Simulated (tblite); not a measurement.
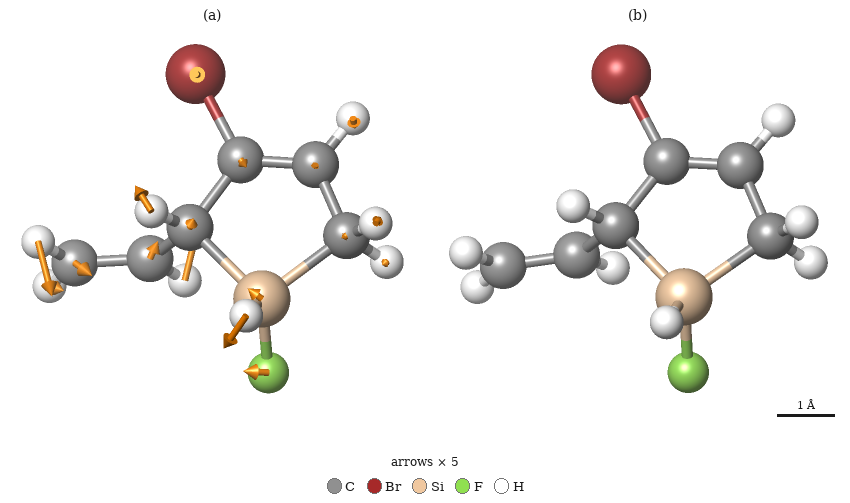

The structure of C6H8BrFSi before (left) and after (right) a relaxation, at one scale. The orange arrows give the displacements, magnified 5 times.

A ball-and-stick model, seen at a tilt.

These are results of tblite 0.8.0, GFN2-xTB geometry optimisation, gas phase, not measurements. 

**What changed between the two?**

After 73 geometry steps the energy has fallen by 4.94 kcal/mol. The atom that moves furthest after the best rigid fit is an H atom (0.23 Å). By element the largest moves are H 0.23 Å, F 0.10 Å, C 0.09 Å, Br 0.09 Å, Si 0.06 Å. Some distances before and after: Br–C 1.848 → 1.909 Å, C–Si 1.972 → 1.920 Å, H–Si 1.492 → 1.450 Å, C–C 1.538 → 1.501 Å. Among the angles between lasting bonds that change: F–Si–H 113.4° → 105.2°, Si–C–H 106.2° → 112.5°, C–Si–H 114.2° → 119.5°.

Time and hardware: the GFN2-xTB geometry optimisation behind this (17 atoms in its input) needed 2.4 s of wall time on one thread of Intel Xeon at 2.5 GHz, with a peak memory of 0.18 GiB. The host was shared with other jobs, which can slow a run.
